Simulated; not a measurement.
# TiO$_{2}$: a failed or faulty run and its cure

System: TiO$_{2}$ (slab, 6 atoms in the cell).
Method of run 1: DFT, PBE, dispersion d3bj, plane waves, PAW, PAW set soft_1, no spin polarisation.

Some settings of this run were made unusual or wrong on purpose. Text and figures count atoms from 1; the logs count them from 0 in places.

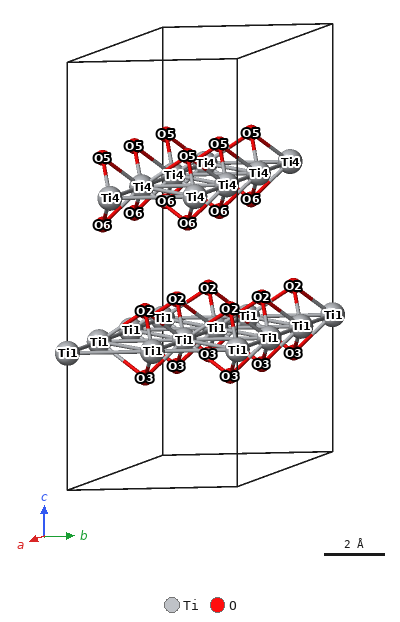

Fig. 1: The input geometry (ball-and-stick view of the 3 × 2 repeat of the cell, with the vacuum cut short, seen slightly off an axis; atoms are numbered from 1 in the order of the input). An atom can appear more than once, as a periodic image. Near neighbours in the periodic cell (some may lie outside the picture): Ti has 6 O at 2.00 Å and 6 Ti at 2.87 Å; O has 3 Ti at 2.00 Å.

### Input file, run 1
```yaml
crystal:
  lattice:
    - [2.8697746729, 0.0, 0.0]
    - [-1.4348873364, 2.4852977699, 0.0]
    - [0.0, 0.0, 22.0087359744]
  atoms:
    - { symbol: Ti, position: [0.0, 0.0, 0.2556795629] }
    - { symbol: O, position: [0.3333333333, 0.6666666667, 0.3068948619] }
    - { symbol: O, position: [0.3333333333, 0.6666666667, 0.2044642639] }
    - { symbol: Ti, position: [0.0, 0.5, 0.492147845] }
    - { symbol: O, position: [0.3333333333, 1.1666666667, 0.543363144] }
    - { symbol: O, position: [0.3333333333, 1.1666666667, 0.440932546] }
basis:
  ecutwfc: "50 eV"
kpoints:
  mp_grid: { grid: [9, 9, 1] }
hamiltonian:
  xc: pbe
  pseudopotentials: { kind: paw, paw: { folder: soft_1 } }
  dispersion: d3bj
scf:
  occupations: { method: gaussian, width: 0.05 }
  max_iter: 75
output:
  forces: true
  eigenvalues: true
efield:
  axis: 3
  dipole_correction: true
  ramp_width: 0.04
```

Launched with:
```bash
dft run input.yaml --threads 1 --pin off --max-ram 3072MiB --backend cpu --events-out ev --progress --plain --runs-dir out
```

Hardware: 1 thread of Intel Xeon @ 2.70GHz, 189 GiB of memory available, shared host.

### Output, shortened to warnings, some set-up lines, iterations and results (run 1)
```
Warning: basis.ecutwfc = 50 eV is below the records' recommended 420 eV, and the density's cutoff is lower with it unless basis.ecutrho_ratio is high enough to keep the records' density cutoff: compare with a run at a higher cutoff
WARN: efield: at this solve's end the planar-averaged density reaches 3.65e-3 e/Å³ inside the ramp window [0.8085, 0.9394] (bound 1e-5 e/Å³); the window's nearer edge stands 5.83 Å from this solve's nearest atom along the axis. Its work functions, free energy, forces, stress, dipole, levels and responses can be off, and this figure does not tell by how much. The cell may have no vacuum along …
Basis set: ecut = 50 eV, 139 PW (Γ), exchange–correlation on 16×16×108 points (8 copies of the dense FFT grid, shifted against one another)
Symmetry: 2 space group operations
k-points: 25 of 81 (time reversal used)
Initial density: superposition of atomic densities (neutral atoms: chi_scale 0, normalization atom)
[...]
SCF iter   1: F=—  HF=-6666.747746 eV  |F-HF|=—  |Δ(HF+E_count)|=         —  Δρ=7.06e-1  dr2=7.85e2  ethr=3.10e-3  p=-0.003 e·Å  D=-3.05e-3 V/Å  ΔV_dip=0.07 eV  …
SCF iter   2: F=—  HF=-6250.680655 eV  |F-HF|=—  |Δ(HF+E_count)|=    4.16e2  Δρ=8.17e-2  dr2=8.43e1  ethr=3.10e-3  p=-0.089 e·Å  D=-1.02e-1 V/Å  ΔV_dip=2.25 eV  …
SCF iter   3: F=—  HF=-6244.655402 eV  |F-HF|=—  |Δ(HF+E_count)|=    6.03e0  Δρ=2.32e-2  dr2=2.02e1  ethr=3.10e-3  p=0.404 e·Å  D=4.66e-1 V/Å  ΔV_dip=-10.26 eV  …
SCF iter   4: F=—  HF=-6242.943513 eV  |F-HF|=—  |Δ(HF+E_count)|=    1.71e0  Δρ=1.50e-2  dr2=9.32e0  ethr=3.10e-3  p=0.296 e·Å  D=3.42e-1 V/Å  ΔV_dip=-7.52 eV  …
SCF iter   5: F=—  HF=-6242.672622 eV  |F-HF|=—  |Δ(HF+E_count)|=   2.71e-1  Δρ=1.02e-2  dr2=5.93e0  ethr=3.10e-3  p=0.023 e·Å  D=2.68e-2 V/Å  ΔV_dip=-0.59 eV  …
[... 9 lines ...]
SCF iter  15: F=—  HF=-6242.538810 eV  |F-HF|=—  |Δ(HF+E_count)|=   9.49e-7  Δρ=1.21e-5  dr2=2.96e-6  ethr=2.10e-8  p=-0.004 e·Å  D=-4.28e-3 V/Å  ΔV_dip=0.09 eV  …
SCF iter  16: F=—  HF=-6242.538810 eV  |F-HF|=—  |Δ(HF+E_count)|=   7.29e-8  Δρ=1.57e-5  dr2=1.06e-6  ethr=6.17e-9  p=-0.004 e·Å  D=-4.47e-3 V/Å  ΔV_dip=0.10 eV  …
SCF iter  17: F=—  HF=-6242.538810 eV  |F-HF|=—  |Δ(HF+E_count)|=   1.49e-7  Δρ=8.13e-6  dr2=1.60e-7  ethr=2.21e-9  p=-0.004 e·Å  D=-4.44e-3 V/Å  ΔV_dip=0.10 eV  …
SCF iter  18: F=-6242.538810 eV  HF=-6242.538810 eV  |F-HF|=1.32e-8  |Δ(HF+E_count)|=   4.53e-8  Δρ=5.91e-7  dr2=9.39e-9  ethr=2.08e-10  p=-0.004 e·Å  D=-4.40e-3 V/Å  …
SCF 1 converged in 18 iterations: F = -6242.538810 eV  dr2 = 9.39e-9
SCF converged after 18 iterations
Free energy (F): -6242.538810 eV
Harris-Foulkes:  -6242.538810 eV  (|F-HF|=1.32e-8)
Internal energy: -6242.535458 eV  (E = F + TS)
E sigma→0 (E₀):  -6242.537134 eV
Entropy (-TS):   -0.003352 eV (-0.559 meV/atom)
Fermi energy:    1.206306 eV
Dipole field:    D = -0.004495 V/Å  (p = -0.003899 e·Å, saw-weighted, corrected)
Work function:   Φ+ = 15.8086 eV (in doubt: plateau slope 6.8e-1 eV/Å)   Φ− = 15.8047 eV (in doubt: plateau slope 6.0e-1 eV/Å)
Levels:          The Fermi level and band energies are counted from a zero that moves with the ramp; work functions are not
Vacuum region:   at the solve's end the planar-averaged density reaches 3.65e-3 e/Å³ inside the ramp window [0.8085, 0.9394] (bound 1e-5 e/Å³)
--- Per-component energies (eV) ---
  E_band       = -1236.394864
  E_kinetic    = 1099.146152
  E_local      = -36203.925673  (includes V_loc(G=0)·N_el)
  E_nonlocal   = 32.566483
  E_hartree    = 17323.151635
  E_xc         = -551.787006
  E_vxc        = -706.212488  (∫ρ·V_xc dr)
  E_paw        = -2394.380630  (= ΣΔE_a)
  E_vpaw       = -104.707247  (= ΣTr[D̂ρ^β])
  E_aug_tail   = 0.434749  (compensation charges beyond the density's cutoff)
  E_efield     = 0.000009  (sawtooth field / dipole correction)
  E_vefield    = 0.000018  (∫n·V_field dr)
  E_ewald      = 14453.282344
  E_disp       = -1.023521  (pairwise vdW)
  E_smearing   = -0.003352  (= −TS)
  E_closure    = -0.000000  (closes the sum)
  Σ components = -6242.538810   (vs F -6242.538810, Δ=0.00e0)
--- Forces (eV/Å), atoms counted from 1 ---
  atom   1  Ti     0.11645928     0.06723780     2.16893688
  atom   2  O      0.30045196     0.17346602    15.58759398
  atom   3  O     -0.41662389    -0.24053792   -16.25389349
  atom   4  Ti     0.11664608     0.06734565    -2.16956992
  atom   5  O     -0.41642795    -0.24042479    16.25663063
  atom   6  O      0.29949854     0.17291557   -15.59098396
  max |Σ_I F_I| component: 1.29e-3 eV/Å
```

What went wrong, and how is the input to be mended?

Answer. A setting was made wrong on purpose: a cutoff far too low (`basis.ecutwfc`). The plane-wave basis is far from complete, so energies, forces and above all the stress are wrong. The run converged all the same; its numbers are those of the faulty input and shouldn't be used. Notes on the run: the cutoff is below the recommended one; the density in the vacuum is higher than it should be, so vacuum levels may be off.

A run of the same system that converges differs from this input as follows (lines with − go, lines with + come):
```diff
-  ecutwfc: "50 eV"
+  ecutwfc: 420
-  max_iter: 75
```

### Output, shortened to warnings, some set-up lines, iterations and results (run 2)
```
Basis set: ecut = 420 eV, 3085 PW (Γ), exchange–correlation on 40×40×300 points (8 copies of the dense FFT grid, shifted against one another)
Symmetry: 2 space group operations
k-points: 25 of 81 (time reversal used)
Initial density: superposition of atomic densities (neutral atoms: chi_scale 0, normalization atom)
[...]
SCF iter   1: F=—  HF=-7283.125864 eV  |F-HF|=—  |Δ(HF+E_count)|=         —  Δρ=1.48e-1  dr2=3.83e1  ethr=3.10e-3  p=0.000 e·Å  D=2.63e-8 V/Å  ΔV_dip=-0.00 eV  …
SCF iter   2: F=—  HF=-7305.959360 eV  |F-HF|=—  |Δ(HF+E_count)|=    2.28e1  Δρ=4.52e-1  dr2=4.16e2  ethr=3.10e-3  p=-0.000 e·Å  D=-1.02e-4 V/Å  ΔV_dip=0.00 eV  …
SCF iter   3: F=—  HF=-7277.938173 eV  |F-HF|=—  |Δ(HF+E_count)|=    2.80e1  Δρ=9.08e-2  dr2=1.57e1  ethr=3.10e-3  p=0.000 e·Å  D=5.45e-4 V/Å  ΔV_dip=-0.01 eV  …
SCF iter   4: F=—  HF=-7275.137015 eV  |F-HF|=—  |Δ(HF+E_count)|=    2.80e0  Δρ=2.38e-2  dr2=1.18e0  ethr=3.10e-3  p=0.000 e·Å  D=1.61e-4 V/Å  ΔV_dip=-0.00 eV  …
SCF iter   5: F=—  HF=-7274.992525 eV  |F-HF|=—  |Δ(HF+E_count)|=   1.44e-1  Δρ=1.09e-2  dr2=3.53e-1  ethr=2.46e-3  p=0.003 e·Å  D=3.34e-3 V/Å  ΔV_dip=-0.07 eV  …
[... 6 lines ...]
SCF iter  12: F=—  HF=-7274.950168 eV  |F-HF|=—  |Δ(HF+E_count)|=   3.24e-7  Δρ=2.77e-5  dr2=3.86e-6  ethr=9.11e-9  p=0.000 e·Å  D=4.55e-4 V/Å  ΔV_dip=-0.01 eV  …
SCF iter  13: F=—  HF=-7274.950167 eV  |F-HF|=—  |Δ(HF+E_count)|=   6.36e-7  Δρ=1.15e-5  dr2=1.08e-6  ethr=8.04e-9  p=0.000 e·Å  D=3.05e-4 V/Å  ΔV_dip=-0.01 eV  …
SCF iter  14: F=—  HF=-7274.950167 eV  |F-HF|=—  |Δ(HF+E_count)|=   2.55e-7  Δρ=8.75e-6  dr2=2.40e-7  ethr=2.26e-9  p=0.000 e·Å  D=1.16e-4 V/Å  ΔV_dip=-0.00 eV  …
SCF iter  15: F=-7274.950167 eV  HF=-7274.950167 eV  |F-HF|=3.85e-8  |Δ(HF+E_count)|=   5.23e-8  Δρ=5.62e-6  dr2=7.19e-8  ethr=2.08e-10  p=0.000 e·Å  D=1.89e-5 V/Å  …
SCF 1 converged in 15 iterations: F = -7274.950167 eV  dr2 = 7.19e-8
SCF converged after 15 iterations
Free energy (F): -7274.950167 eV
Harris-Foulkes:  -7274.950167 eV  (|F-HF|=3.85e-8)
Internal energy: -7274.950167 eV  (E = F + TS)
E sigma→0 (E₀):  -7274.950167 eV
Fermi energy:    -0.952146 eV
Dipole field:    D = -0.000036 V/Å  (p = -0.000031 e·Å, saw-weighted, corrected)
Work function:   Φ+ = 7.8607 eV   Φ− = 7.8599 eV
Levels:          The Fermi level and band energies are counted from a zero that moves with the ramp; work functions are not
--- Per-component energies (eV) ---
  E_band       = -894.279438
  E_kinetic    = 1231.299396
  E_local      = -38787.828725  (includes V_loc(G=0)·N_el)
  E_nonlocal   = 325.016914
  E_hartree    = 18753.860862
  E_xc         = -519.895523
  E_vxc        = -657.856137  (∫ρ·V_xc dr)
  E_paw        = -2729.664809  (= ΣΔE_a)
  E_vpaw       = -512.662305  (= ΣTr[D̂ρ^β])
  E_aug_tail   = 0.002894  (compensation charges beyond the density's cutoff)
  E_efield     = 0.000000  (sawtooth field / dipole correction)
  E_vefield    = 0.000000  (∫n·V_field dr)
  E_ewald      = 14453.282344
  E_disp       = -1.023521  (pairwise vdW)
  E_smearing   = -0.000000  (= −TS)
  E_closure    = 0.000000  (closes the sum)
  Σ components = -7274.950167   (vs F -7274.950167, Δ=0.00e0)
--- Forces (eV/Å), atoms counted from 1 ---
  atom   1  Ti     0.00043913     0.00025353     0.06792056
  atom   2  O      0.00032987     0.00019045     0.00034564
  atom   3  O     -0.00076877    -0.00044385     0.00464196
  atom   4  Ti     0.00043931     0.00025364    -0.06807123
  atom   5  O     -0.00076887    -0.00044391    -0.00460138
  atom   6  O      0.00032934     0.00019015    -0.00022822
  max |Σ_I F_I| component: 7.32e-6 eV/Å
```

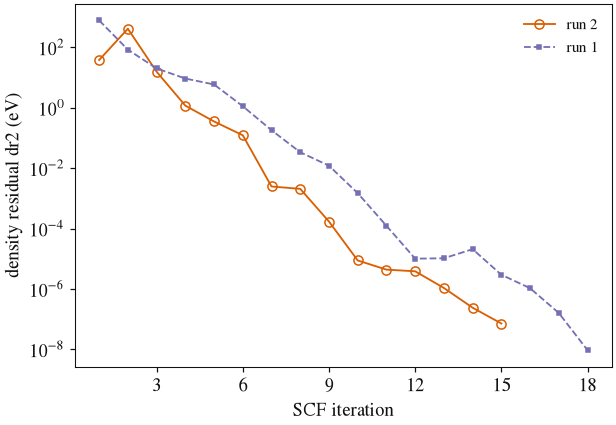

Fig. 2: Convergence of the two runs: density residual dr2 against the SCF iteration. Run 2 takes 15 iterations in all, and run 1 takes 18.

### The two runs side by side

| quantity | run 1 | run 2 |
| --- | --- | --- |
| outcome | converged | converged |
| free energy per atom (eV) | −1040.4231 | −1212.4917 |
| energy per atom, smearing taken to zero (eV) | −1040.4229 | −1212.4917 |
| gap on the mesh (eV) | 0.00 | 1.09 |
| work function (eV) | – | 7.86 |
| largest force (eV/Å) | 16.264 | 0.068 |
| SCF iterations | 18 | 15 |
| irreducible k-points | 25 | 25 |
| plane waves at Γ | 139 | 3085 |
| wall time (shared host) | 3.3 s | 18 s |

The free energy of run 2 is 172068.6 meV per atom lower, which comes mainly from the change of cutoff or grids; a solver setting shouldn't move a converged energy. A gap of 1.09 eV opens on the mesh, where run 1 has none. The largest force goes from 16.264 to 0.068 eV/Å. More plane waves can only lower the energy of a fixed Hamiltonian, so the higher cutoff gives the lower value. The SCF takes 15 iterations against 18. The plane waves at Γ go from 139 to 3085. On the same kind of shared host run 2 took about 5.4 times as long.
